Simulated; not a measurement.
**Molecular dynamics of GeHCl4F (part 1 of 3)**

- system: GeHCl4F
- method: RKS LDA/def2-SVP

It belongs to a series of runs on one base structure; here: dynamics from the highest image of the converged band. Figures and captions count atoms from 1; the log counts them from 0 in places.

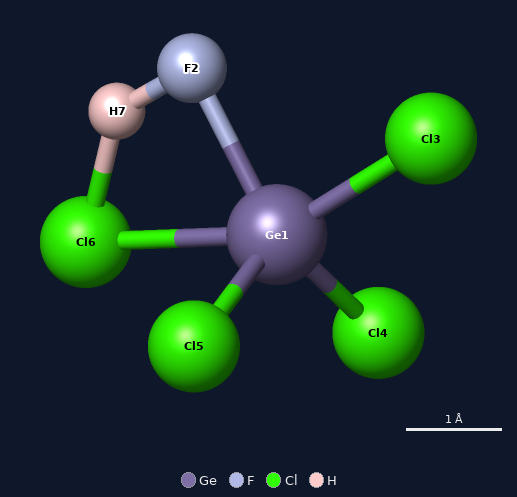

Figure 1. The structure as given in the input (ball-and-stick view, seen at a tilt; atoms are numbered from 1 in the order of the input). Sticks mark near contacts.

Input:
```yaml
crystal:
  periodic: [false, false, false]
  atoms:
    - { symbol: Ge, position_ang: [-0.299819, 0.03307, -0.086576] }
    - { symbol: F, position_ang: [0.02034, -0.211945, 1.838118] }
    - { symbol: Cl, position_ang: [1.829745, 0.132672, -0.271431] }
    - { symbol: Cl, position_ang: [-0.840392, 1.772847, -1.196657] }
    - { symbol: Cl, position_ang: [-0.819292, -1.84341, -0.921052] }
    - { symbol: Cl, position_ang: [-2.392073, 0.20545, 1.159414] }
    - { symbol: H, position_ang: [-1.087208, -0.088684, 1.999885] }
basis:
  gaussian: { orbitals: def2-SVP }
hamiltonian:
  xc: lda
md:
  timestep: 0.5
  n_steps: 200
  ensemble: nve
  temperature: 300.0
  initial_velocities: maxwell_boltzmann
  seed: 11611
```

Run as:
```bash
dft run input.yaml --threads 4 --pin off --max-ram 5120MiB --backend cpu --events-out ev --progress --plain --runs-dir out
```

What the program printed:
```
Engine: dft, aarch64-unknown-linux-gnu
Functional definition: SPW92
  exchange = slater_x
  correlation = pw_c
1337 factors; their error is unknown
mean field evaluation 1: about -109053.8623 eV, gradient 3.7e1 eV
mean field evaluation 2: about -109048.0947 eV, gradient 7.2e1 eV
mean field evaluation 4: about -109055.8958 eV, gradient 3.4e0 eV
mean field evaluation 8: about -109055.9227 eV, gradient 8.0e-2 eV
mean field evaluation 16: about -109055.8305 eV, gradient 1.2e-4 eV
mean field -109055.83051571 eV, -4007.7278507556 hartree, gradient 1.5e-5 eV, S^2 0.000000; 0 other end points of the search recorded, 0 dependent functions left out
the calculation of the forces begins
reference -109055.83054303 eV, -4007.7278517595 hartree; 55, 55 occupied and 68, 68 virtual orbitals, 1337 factors
md step     0: t =     0.00 fs  T =   300.0 K  F+E_penalty+E_count = -109055.83051571 eV  E_kin = 0.193890 eV  conserved = -109055.63662572 eV  (27 SCF iters)
these checks for a lower state are left out or cut short: starts, cluster_reference, orbital_swaps, neighbouring_geometries, increment
1337 factors; their error is unknown
mean field -109055.82968476 eV, -4007.7278202187 hartree, gradient 1.9e-5 eV, S^2 0.000000; 0 other end points of the search recorded, 0 dependent functions left out
the calculation of the forces begins
reference -109055.82971206 eV, -4007.7278212219 hartree; 55, 55 occupied and 68, 68 virtual orbitals, 1337 factors
md step     1: t =     0.50 fs  T =   298.7 K  F+E_penalty+E_count = -109055.82968476 eV  E_kin = 0.193061 eV  conserved = -109055.63662407 eV  (29 SCF iters)
[... from here on the SCF iterations and repeated set-up lines of each step are left out, up to the last step ...]
md step     2: t =     1.00 fs  T =   295.6 K  F+E_penalty+E_count = -109055.82767679 eV  E_kin = 0.191056 eV  conserved = -109055.63662046 eV  (29 SCF iters)
md step     3: t =     1.50 fs  T =   290.8 K  F+E_penalty+E_count = -109055.82454902 eV  E_kin = 0.187934 eV  conserved = -109055.63661518 eV  (29 SCF iters)
md step     4: t =     2.00 fs  T =   284.4 K  F+E_penalty+E_count = -109055.82038560 eV  E_kin = 0.183777 eV  conserved = -109055.63660877 eV  (29 SCF iters)
md step     5: t =     2.50 fs  T =   276.5 K  F+E_penalty+E_count = -109055.81529245 eV  E_kin = 0.178691 eV  conserved = -109055.63660098 eV  (29 SCF iters)
md step     6: t =     3.00 fs  T =   267.4 K  F+E_penalty+E_count = -109055.80939422 eV  E_kin = 0.172802 eV  conserved = -109055.63659246 eV  (29 SCF iters)
md step     7: t =     3.50 fs  T =   257.2 K  F+E_penalty+E_count = -109055.80282773 eV  E_kin = 0.166244 eV  conserved = -109055.63658343 eV  (29 SCF iters)
md step     8: t =     4.00 fs  T =   246.3 K  F+E_penalty+E_count = -109055.79573815 eV  E_kin = 0.159163 eV  conserved = -109055.63657506 eV  (29 SCF iters)
md step     9: t =     4.50 fs  T =   234.7 K  F+E_penalty+E_count = -109055.78827061 eV  E_kin = 0.151705 eV  conserved = -109055.63656590 eV  (29 SCF iters)
md step    10: t =     5.00 fs  T =   222.8 K  F+E_penalty+E_count = -109055.78057079 eV  E_kin = 0.144014 eV  conserved = -109055.63655690 eV  (29 SCF iters)
md step    11: t =     5.50 fs  T =   210.8 K  F+E_penalty+E_count = -109055.77277857 eV  E_kin = 0.136230 eV  conserved = -109055.63654879 eV  (29 SCF iters)
md step    12: t =     6.00 fs  T =   198.8 K  F+E_penalty+E_count = -109055.76502429 eV  E_kin = 0.128483 eV  conserved = -109055.63654126 eV  (29 SCF iters)
md step    13: t =     6.50 fs  T =   187.1 K  F+E_penalty+E_count = -109055.75742825 eV  E_kin = 0.120894 eV  conserved = -109055.63653460 eV  (30 SCF iters)
md step    14: t =     7.00 fs  T =   175.7 K  F+E_penalty+E_count = -109055.75009812 eV  E_kin = 0.113569 eV  conserved = -109055.63652872 eV  (30 SCF iters)
md step    15: t =     7.50 fs  T =   164.9 K  F+E_penalty+E_count = -109055.74312846 eV  E_kin = 0.106605 eV  conserved = -109055.63652370 eV  (30 SCF iters)
md step    16: t =     8.00 fs  T =   154.9 K  F+E_penalty+E_count = -109055.73659959 eV  E_kin = 0.100080 eV  conserved = -109055.63651957 eV  (29 SCF iters)
md step    17: t =     8.50 fs  T =   145.5 K  F+E_penalty+E_count = -109055.73057694 eV  E_kin = 0.094061 eV  conserved = -109055.63651638 eV  (29 SCF iters)
md step    18: t =     9.00 fs  T =   137.1 K  F+E_penalty+E_count = -109055.72510946 eV  E_kin = 0.088596 eV  conserved = -109055.63651347 eV  (28 SCF iters)
md step    19: t =     9.50 fs  T =   129.5 K  F+E_penalty+E_count = -109055.72023162 eV  E_kin = 0.083719 eV  conserved = -109055.63651233 eV  (29 SCF iters)
md step    20: t =    10.00 fs  T =   122.9 K  F+E_penalty+E_count = -109055.71595835 eV  E_kin = 0.079446 eV  conserved = -109055.63651248 eV  (29 SCF iters)
md step    21: t =    10.50 fs  T =   117.2 K  F+E_penalty+E_count = -109055.71228650 eV  E_kin = 0.075773 eV  conserved = -109055.63651386 eV  (29 SCF iters)
md step    22: t =    11.00 fs  T =   112.5 K  F+E_penalty+E_count = -109055.70919402 eV  E_kin = 0.072678 eV  conserved = -109055.63651648 eV  (29 SCF iters)
md step    23: t =    11.50 fs  T =   108.5 K  F+E_penalty+E_count = -109055.70664012 eV  E_kin = 0.070120 eV  conserved = -109055.63652027 eV  (29 SCF iters)
md step    24: t =    12.00 fs  T =   105.3 K  F+E_penalty+E_count = -109055.70456663 eV  E_kin = 0.068042 eV  conserved = -109055.63652506 eV  (29 SCF iters)
md step    25: t =    12.50 fs  T =   102.7 K  F+E_penalty+E_count = -109055.70290116 eV  E_kin = 0.066371 eV  conserved = -109055.63653051 eV  (29 SCF iters)
md step    26: t =    13.00 fs  T =   100.6 K  F+E_penalty+E_count = -109055.70156221 eV  E_kin = 0.065026 eV  conserved = -109055.63653617 eV  (29 SCF iters)
md step    27: t =    13.50 fs  T =    98.9 K  F+E_penalty+E_count = -109055.70046630 eV  E_kin = 0.063925 eV  conserved = -109055.63654139 eV  (29 SCF iters)
md step    28: t =    14.00 fs  T =    97.5 K  F+E_penalty+E_count = -109055.69953729 eV  E_kin = 0.062992 eV  conserved = -109055.63654559 eV  (29 SCF iters)
md step    29: t =    14.50 fs  T =    96.2 K  F+E_penalty+E_count = -109055.69871560 eV  E_kin = 0.062168 eV  conserved = -109055.63654764 eV  (29 SCF iters)
md step    30: t =    15.00 fs  T =    95.0 K  F+E_penalty+E_count = -109055.69796939 eV  E_kin = 0.061421 eV  conserved = -109055.63654795 eV  (29 SCF iters)
md step    31: t =    15.50 fs  T =    94.0 K  F+E_penalty+E_count = -109055.69729779 eV  E_kin = 0.060752 eV  conserved = -109055.63654568 eV  (29 SCF iters)
md step    32: t =    16.00 fs  T =    93.1 K  F+E_penalty+E_count = -109055.69673479 eV  E_kin = 0.060193 eV  conserved = -109055.63654184 eV  (29 SCF iters)
md step    33: t =    16.50 fs  T =    92.5 K  F+E_penalty+E_count = -109055.69634034 eV  E_kin = 0.059803 eV  conserved = -109055.63653704 eV  (29 SCF iters)
md step    34: t =    17.00 fs  T =    92.3 K  F+E_penalty+E_count = -109055.69618727 eV  E_kin = 0.059655 eV  conserved = -109055.63653259 eV  (29 SCF iters)
md step    35: t =    17.50 fs  T =    92.5 K  F+E_penalty+E_count = -109055.69634106 eV  E_kin = 0.059811 eV  conserved = -109055.63652999 eV  (29 SCF iters)
md step    36: t =    18.00 fs  T =    93.3 K  F+E_penalty+E_count = -109055.69683848 eV  E_kin = 0.060308 eV  conserved = -109055.63653040 eV  (29 SCF iters)
md step    37: t =    18.50 fs  T =    94.6 K  F+E_penalty+E_count = -109055.69767099 eV  E_kin = 0.061137 eV  conserved = -109055.63653419 eV  (29 SCF iters)
md step    38: t =    19.00 fs  T =    96.3 K  F+E_penalty+E_count = -109055.69877922 eV  E_kin = 0.062238 eV  conserved = -109055.63654098 eV  (28 SCF iters)
md step    39: t =    19.50 fs  T =    98.3 K  F+E_penalty+E_count = -109055.70006018 eV  E_kin = 0.063511 eV  conserved = -109055.63654948 eV  (29 SCF iters)
md step    40: t =    20.00 fs  T =   100.3 K  F+E_penalty+E_count = -109055.70138757 eV  E_kin = 0.064830 eV  conserved = -109055.63655782 eV  (29 SCF iters)
md step    41: t =    20.50 fs  T =   102.2 K  F+E_penalty+E_count = -109055.70263983 eV  E_kin = 0.066075 eV  conserved = -109055.63656436 eV  (29 SCF iters)
md step    42: t =    21.00 fs  T =   103.9 K  F+E_penalty+E_count = -109055.70372750 eV  E_kin = 0.067160 eV  conserved = -109055.63656728 eV  (29 SCF iters)
md step    43: t =    21.50 fs  T =   105.3 K  F+E_penalty+E_count = -109055.70461597 eV  E_kin = 0.068050 eV  conserved = -109055.63656604 eV  (29 SCF iters)
md step    44: t =    22.00 fs  T =   106.4 K  F+E_penalty+E_count = -109055.70533518 eV  E_kin = 0.068774 eV  conserved = -109055.63656080 eV  (29 SCF iters)
md step    45: t =    22.50 fs  T =   107.4 K  F+E_penalty+E_count = -109055.70597725 eV  E_kin = 0.069425 eV  conserved = -109055.63655244 eV  (29 SCF iters)
md step    46: t =    23.00 fs  T =   108.5 K  F+E_penalty+E_count = -109055.70668278 eV  E_kin = 0.070141 eV  conserved = -109055.63654226 eV  (29 SCF iters)
md step    47: t =    23.50 fs  T =   110.0 K  F+E_penalty+E_count = -109055.70761965 eV  E_kin = 0.071088 eV  conserved = -109055.63653185 eV  (29 SCF iters)
md step    48: t =    24.00 fs  T =   112.1 K  F+E_penalty+E_count = -109055.70895804 eV  E_kin = 0.072435 eV  conserved = -109055.63652275 eV  (29 SCF iters)
md step    49: t =    24.50 fs  T =   115.0 K  F+E_penalty+E_count = -109055.71084612 eV  E_kin = 0.074330 eV  conserved = -109055.63651635 eV  (29 SCF iters)
md step    50: t =    25.00 fs  T =   118.9 K  F+E_penalty+E_count = -109055.71338886 eV  E_kin = 0.076875 eV  conserved = -109055.63651343 eV  (29 SCF iters)
md step    51: t =    25.50 fs  T =   124.0 K  F+E_penalty+E_count = -109055.71663343 eV  E_kin = 0.080119 eV  conserved = -109055.63651463 eV  (30 SCF iters)
md step    52: t =    26.00 fs  T =   130.0 K  F+E_penalty+E_count = -109055.72056051 eV  E_kin = 0.084041 eV  conserved = -109055.63651995 eV  (30 SCF iters)
md step    53: t =    26.50 fs  T =   137.0 K  F+E_penalty+E_count = -109055.72508393 eV  E_kin = 0.088555 eV  conserved = -109055.63652900 eV  (30 SCF iters)
md step    54: t =    27.00 fs  T =   144.7 K  F+E_penalty+E_count = -109055.73005754 eV  E_kin = 0.093517 eV  conserved = -109055.63654091 eV  (29 SCF iters)
md step    55: t =    27.50 fs  T =   152.8 K  F+E_penalty+E_count = -109055.73528947 eV  E_kin = 0.098735 eV  conserved = -109055.63655441 eV  (29 SCF iters)
md step    56: t =    28.00 fs  T =   160.9 K  F+E_penalty+E_count = -109055.74056293 eV  E_kin = 0.103995 eV  conserved = -109055.63656800 eV  (29 SCF iters)
md step    57: t =    28.50 fs  T =   168.8 K  F+E_penalty+E_count = -109055.74566130 eV  E_kin = 0.109082 eV  conserved = -109055.63657960 eV  (29 SCF iters)
md step    58: t =    29.00 fs  T =   176.1 K  F+E_penalty+E_count = -109055.75039734 eV  E_kin = 0.113809 eV  conserved = -109055.63658787 eV  (28 SCF iters)
md step    59: t =    29.50 fs  T =   182.7 K  F+E_penalty+E_count = -109055.75463911 eV  E_kin = 0.118048 eV  conserved = -109055.63659124 eV  (29 SCF iters)
md step    60: t =    30.00 fs  T =   188.4 K  F+E_penalty+E_count = -109055.75833270 eV  E_kin = 0.121744 eV  conserved = -109055.63658896 eV  (29 SCF iters)
md step    61: t =    30.50 fs  T =   193.3 K  F+E_penalty+E_count = -109055.76151381 eV  E_kin = 0.124933 eV  conserved = -109055.63658112 eV  (29 SCF iters)
md step    62: t =    31.00 fs  T =   197.6 K  F+E_penalty+E_count = -109055.76430558 eV  E_kin = 0.127737 eV  conserved = -109055.63656889 eV  (29 SCF iters)
md step    63: t =    31.50 fs  T =   201.7 K  F+E_penalty+E_count = -109055.76689995 eV  E_kin = 0.130346 eV  conserved = -109055.63655434 eV  (30 SCF iters)
md step    64: t =    32.00 fs  T =   205.8 K  F+E_penalty+E_count = -109055.76952418 eV  E_kin = 0.132984 eV  conserved = -109055.63654015 eV  (30 SCF iters)
md step    65: t =    32.50 fs  T =   210.2 K  F+E_penalty+E_count = -109055.77239843 eV  E_kin = 0.135869 eV  conserved = -109055.63652923 eV  (30 SCF iters)
md step    66: t =    33.00 fs  T =   215.3 K  F+E_penalty+E_count = -109055.77569249 eV  E_kin = 0.139169 eV  conserved = -109055.63652367 eV  (30 SCF iters)
md step    67: t =    33.50 fs  T =   221.2 K  F+E_penalty+E_count = -109055.77949283 eV  E_kin = 0.142968 eV  conserved = -109055.63652447 eV  (29 SCF iters)
md step    68: t =    34.00 fs  T =   227.8 K  F+E_penalty+E_count = -109055.78378694 eV  E_kin = 0.147256 eV  conserved = -109055.63653124 eV  (30 SCF iters)
md step    69: t =    34.50 fs  T =   235.1 K  F+E_penalty+E_count = -109055.78846866 eV  E_kin = 0.151926 eV  conserved = -109055.63654250 eV  (30 SCF iters)
md step    70: t =    35.00 fs  T =   242.6 K  F+E_penalty+E_count = -109055.79336097 eV  E_kin = 0.156805 eV  conserved = -109055.63655600 eV  (29 SCF iters)
md step    71: t =    35.50 fs  T =   250.2 K  F+E_penalty+E_count = -109055.79824995 eV  E_kin = 0.161680 eV  conserved = -109055.63656961 eV  (29 SCF iters)
md step    72: t =    36.00 fs  T =   257.4 K  F+E_penalty+E_count = -109055.80292050 eV  E_kin = 0.166339 eV  conserved = -109055.63658171 eV  (29 SCF iters)
md step    73: t =    36.50 fs  T =   264.0 K  F+E_penalty+E_count = -109055.80718550 eV  E_kin = 0.170595 eV  conserved = -109055.63659036 eV  (29 SCF iters)
md step    74: t =    37.00 fs  T =   269.7 K  F+E_penalty+E_count = -109055.81090838 eV  E_kin = 0.174313 eV  conserved = -109055.63659533 eV  (29 SCF iters)
md step    75: t =    37.50 fs  T =   274.5 K  F+E_penalty+E_count = -109055.81401147 eV  E_kin = 0.177415 eV  conserved = -109055.63659670 eV  (29 SCF iters)
md step    76: t =    38.00 fs  T =   278.3 K  F+E_penalty+E_count = -109055.81647624 eV  E_kin = 0.179881 eV  conserved = -109055.63659478 eV  (29 SCF iters)
md step    77: t =    38.50 fs  T =   281.2 K  F+E_penalty+E_count = -109055.81833689 eV  E_kin = 0.181747 eV  conserved = -109055.63659033 eV  (29 SCF iters)
md step    78: t =    39.00 fs  T =   283.3 K  F+E_penalty+E_count = -109055.81966880 eV  E_kin = 0.183085 eV  conserved = -109055.63658415 eV  (28 SCF iters)
md step    79: t =    39.50 fs  T =   284.7 K  F+E_penalty+E_count = -109055.82057533 eV  E_kin = 0.183998 eV  conserved = -109055.63657713 eV  (28 SCF iters)
md step    80: t =    40.00 fs  T =   285.6 K  F+E_penalty+E_count = -109055.82117325 eV  E_kin = 0.184603 eV  conserved = -109055.63657015 eV  (29 SCF iters)
md step    81: t =    40.50 fs  T =   286.3 K  F+E_penalty+E_count = -109055.82157787 eV  E_kin = 0.185014 eV  conserved = -109055.63656412 eV  (28 SCF iters)
md step    82: t =    41.00 fs  T =   286.8 K  F+E_penalty+E_count = -109055.82188801 eV  E_kin = 0.185328 eV  conserved = -109055.63655999 eV  (29 SCF iters)
md step    83: t =    41.50 fs  T =   287.2 K  F+E_penalty+E_count = -109055.82217049 eV  E_kin = 0.185612 eV  conserved = -109055.63655869 eV  (29 SCF iters)
md step    84: t =    42.00 fs  T =   287.6 K  F+E_penalty+E_count = -109055.82244503 eV  E_kin = 0.185884 eV  conserved = -109055.63656108 eV  (29 SCF iters)
md step    85: t =    42.50 fs  T =   288.0 K  F+E_penalty+E_count = -109055.82267065 eV  E_kin = 0.186103 eV  conserved = -109055.63656790 eV  (29 SCF iters)
md step    86: t =    43.00 fs  T =   288.0 K  F+E_penalty+E_count = -109055.82273563 eV  E_kin = 0.186156 eV  conserved = -109055.63657944 eV  (29 SCF iters)
md step    87: t =    43.50 fs  T =   287.6 K  F+E_penalty+E_count = -109055.82245527 eV  E_kin = 0.185860 eV  conserved = -109055.63659513 eV  (29 SCF iters)
md step    88: t =    44.00 fs  T =   286.2 K  F+E_penalty+E_count = -109055.82158261 eV  E_kin = 0.184969 eV  conserved = -109055.63661312 eV  (29 SCF iters)
md step    89: t =    44.50 fs  T =   283.5 K  F+E_penalty+E_count = -109055.81983835 eV  E_kin = 0.183208 eV  conserved = -109055.63663055 eV  (28 SCF iters)
md step    90: t =    45.00 fs  T =   279.0 K  F+E_penalty+E_count = -109055.81696138 eV  E_kin = 0.180319 eV  conserved = -109055.63664257 eV  (28 SCF iters)
md step    91: t =    45.50 fs  T =   272.5 K  F+E_penalty+E_count = -109055.81278127 eV  E_kin = 0.176137 eV  conserved = -109055.63664404 eV  (28 SCF iters)
md step    92: t =    46.00 fs  T =   264.1 K  F+E_penalty+E_count = -109055.80729665 eV  E_kin = 0.170666 eV  conserved = -109055.63663073 eV  (29 SCF iters)
md step    93: t =    46.50 fs  T =   254.0 K  F+E_penalty+E_count = -109055.80073621 eV  E_kin = 0.164134 eV  conserved = -109055.63660211 eV  (29 SCF iters)
md step    94: t =    47.00 fs  T =   242.9 K  F+E_penalty+E_count = -109055.79356574 eV  E_kin = 0.157004 eV  conserved = -109055.63656190 eV  (28 SCF iters)
md step    95: t =    47.50 fs  T =   231.9 K  F+E_penalty+E_count = -109055.78641828 eV  E_kin = 0.149898 eV  conserved = -109055.63652021 eV  (29 SCF iters)
md step    96: t =    48.00 fs  T =   222.0 K  F+E_penalty+E_count = -109055.77994090 eV  E_kin = 0.143451 eV  conserved = -109055.63648951 eV  (28 SCF iters)
md step    97: t =    48.50 fs  T =   213.7 K  F+E_penalty+E_count = -109055.77460582 eV  E_kin = 0.138126 eV  conserved = -109055.63647963 eV  (26 SCF iters)
md step    98: t =    49.00 fs  T =   207.4 K  F+E_penalty+E_count = -109055.77056120 eV  E_kin = 0.134068 eV  conserved = -109055.63649357 eV  (28 SCF iters)
md step    99: t =    49.50 fs  T =   202.8 K  F+E_penalty+E_count = -109055.76759231 eV  E_kin = 0.131068 eV  conserved = -109055.63652478 eV  (26 SCF iters)
md step   100: t =    50.00 fs  T =   199.1 K  F+E_penalty+E_count = -109055.76522016 eV  E_kin = 0.128660 eV  conserved = -109055.63656044 eV  (26 SCF iters)
md step   101: t =    50.50 fs  T =   195.4 K  F+E_penalty+E_count = -109055.76289447 eV  E_kin = 0.126307 eV  conserved = -109055.63658728 eV  (26 SCF iters)
md step   102: t =    51.00 fs  T =   191.2 K  F+E_penalty+E_count = -109055.76019743 eV  E_kin = 0.123601 eV  conserved = -109055.63659649 eV  (26 SCF iters)
md step   103: t =    51.50 fs  T =   186.3 K  F+E_penalty+E_count = -109055.75698157 eV  E_kin = 0.120396 eV  conserved = -109055.63658599 eV  (26 SCF iters)
md step   104: t =    52.00 fs  T =   180.8 K  F+E_penalty+E_count = -109055.75340510 eV  E_kin = 0.116845 eV  conserved = -109055.63655990 eV  (29 SCF iters)
md step   105: t =    52.50 fs  T =   175.4 K  F+E_penalty+E_count = -109055.74987240 eV  E_kin = 0.113347 eV  conserved = -109055.63652582 eV  (29 SCF iters)
md step   106: t =    53.00 fs  T =   170.9 K  F+E_penalty+E_count = -109055.74691667 eV  E_kin = 0.110424 eV  conserved = -109055.63649232 eV  (29 SCF iters)
md step   107: t =    53.50 fs  T =   168.0 K  F+E_penalty+E_count = -109055.74506465 eV  E_kin = 0.108598 eV  conserved = -109055.63646699 eV  (29 SCF iters)
```

Run time: the LDA/def2-SVP dynamics run behind this (7 atoms in its input) took 2.8 min on 4 threads of Arm Neoverse V2, with a peak memory of 0.2 GiB. The host was shared with other jobs. The program was a development build.
